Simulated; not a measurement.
# CAM-B3LYP/STO-3G run of SiH2SO (SMILES O[Si]S)

What is the vertical electron affinity of SiH2SO at CAM-B3LYP/STO-3G? 

Program for the calculation: unnamed code.

75 further runs of the same task are left out: 3 that didn't finish, 72 set aside as unsound or not needed.

## (1) The system as given

The species is SiH2SO (5 atoms), meant as a singlet with charge 0. As SMILES, `O[Si]S`. The shape is that of a PBE0-D4/def2-TZVP optimisation. This is one conformer, not always the lowest.

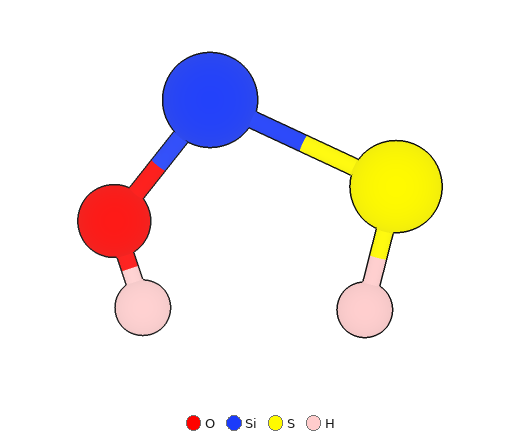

Viewed from a chosen angle; oxygen red, silicon blue, sulfur yellow, hydrogen pink.

## (2) The energy at CAM-B3LYP/STO-3G

molecule.yaml reads:

```yaml
crystal:
  periodic: [false, false, false]
  atoms:
    - {symbol: O, position_ang: [-1.194700, -0.658900, -0.325800]}
    - {symbol: Si, position_ang: [-0.956800, 0.951300, -0.079500]}
    - {symbol: S, position_ang: [1.167700, 1.118600, 0.360300]}
    - {symbol: H, position_ang: [-0.489400, -1.308100, -0.267200]}
    - {symbol: H, position_ang: [1.523000, -0.176500, 0.270700]}
basis:
  gaussian:
    orbitals: STO-3G
hamiltonian:
  xc: {name: CAM-B3LYP}
accuracy: high
```

The run is started by

```
$ dft run molecule.yaml --threads 1 --pin off --max-ram 2610MiB --events-out events.jsonl --progress --plain --runs-dir runs
```

The program printed:

```text
Warning: RAYON_NUM_THREADS=1 ignored (pool sized by the plan → 1); use --threads N
Functional definition: CAM-B3LYP
  name "CAM-B3LYP"
  parameter alpha = 0.19
  parameter beta = 0.46
  parameter omega = 0.33/bohr
  parameter ac = 0.81
  exchange = (1 - alpha - beta)*b88_x + beta*b88_x_sr(omega) + alpha*exact_x + beta*exact_x_lr(omega)
  correlation = (1 - ac)*vwn5_c + ac*lyp_c
459 factors; integrals over basis functions are off by at most 3.2e-8 eV
178 factors; integrals over basis functions are off by at most 1.6e-9 eV
mean field evaluation 1: about -20548.2338 eV, gradient 2.2e1 eV
mean field evaluation 2: about -20548.2182 eV, gradient 2.5e1 eV
mean field evaluation 4: about -20550.0795 eV, gradient 7.5e-1 eV
mean field evaluation 8: about -20550.0718 eV, gradient 2.5e-3 eV
mean field evaluation 16: about -20550.0718 eV, gradient 3.5e-8 eV
mean field -20550.07182811 eV, -755.2012103439 hartree, gradient 3.6e-8 eV, S^2 0.000000; 0 other end points of the search recorded, 0 dependent functions left out
reference -20550.07184147 eV, -755.2012108352 hartree; 20, 20 occupied and 5, 5 virtual orbitals, 459 factors
Total energy: -20550.07184147 eV, -755.2012108352 hartree
```

It took 1.4 s on 1 thread of Arm Neoverse V2, shared host; peak memory 0.1 GiB.

## (3) The doublet anion at the same level

in.yaml reads:

```yaml
crystal:
  periodic: [false, false, false]
  atoms:
    - {symbol: O, position_ang: [-1.194700, -0.658900, -0.325800]}
    - {symbol: Si, position_ang: [-0.956800, 0.951300, -0.079500]}
    - {symbol: S, position_ang: [1.167700, 1.118600, 0.360300]}
    - {symbol: H, position_ang: [-0.489400, -1.308100, -0.267200]}
    - {symbol: H, position_ang: [1.523000, -0.176500, 0.270700]}
basis:
  gaussian: {orbitals: STO-3G}
total_charge: -1
magnetization: {spin_polarized: true, initial_magnetization: 1}
hamiltonian: {xc: {name: CAM-B3LYP}}
accuracy: high
```

The run is started by

```
$ dft run in.yaml --threads 1 --pin off --max-ram 2610MiB --events-out events.jsonl --progress --plain --runs-dir runs
```

The program printed (excerpt; [...] marks lines left out):

```text
Warning: RAYON_NUM_THREADS=1 ignored (pool sized by the plan → 1); use --threads N
[... 8 set-up lines as earlier in the session ...]
460 factors; integrals over basis functions are off by at most 3.2e-8 eV
179 factors; integrals over basis functions are off by at most 1.4e-9 eV
mean field evaluation 1: about -20543.7263 eV, gradient 7.6e0 eV
mean field evaluation 2: about -20544.3031 eV, gradient 2.2e0 eV
mean field evaluation 4: about -20544.3454 eV, gradient 2.1e-1 eV
mean field evaluation 8: about -20544.3474 eV, gradient 3.5e-3 eV
mean field evaluation 16: about -20544.3474 eV, gradient 2.1e-7 eV
mean field -20544.34736475 eV, -754.9908401959 hartree, gradient 3.7e-8 eV, S^2 0.751062; 0 other end points of the search recorded, 0 dependent functions left out
reference -20544.34737831 eV, -754.9908406942 hartree; 21, 20 occupied and 4, 5 virtual orbitals, 460 factors
Total energy: -20544.34737831 eV, -754.9908406942 hartree
```

Wall time 2.5 s (1 thread of Arm Neoverse V2, shared host); peak memory 0.15 GiB.

## (4) Results

At CAM-B3LYP/STO-3G:

| quantity | value |
| --- | --- |
| singlet SiH2SO: total energy | -755.20121 Eh |
| doublet anion: total energy | -754.99084 Eh |
| doublet anion: ⟨S²⟩ | 0.751 |
| vertical electron affinity (to the doublet anion) | -5.724 eV |

The anion lies 5.72 eV (552 kJ/mol) above the neutral: the electron isn't bound at this level, and such a value depends on the basis. Without diffuse functions anions come out too high. In a minimal basis such a difference can be off by several eV, whatever the method.
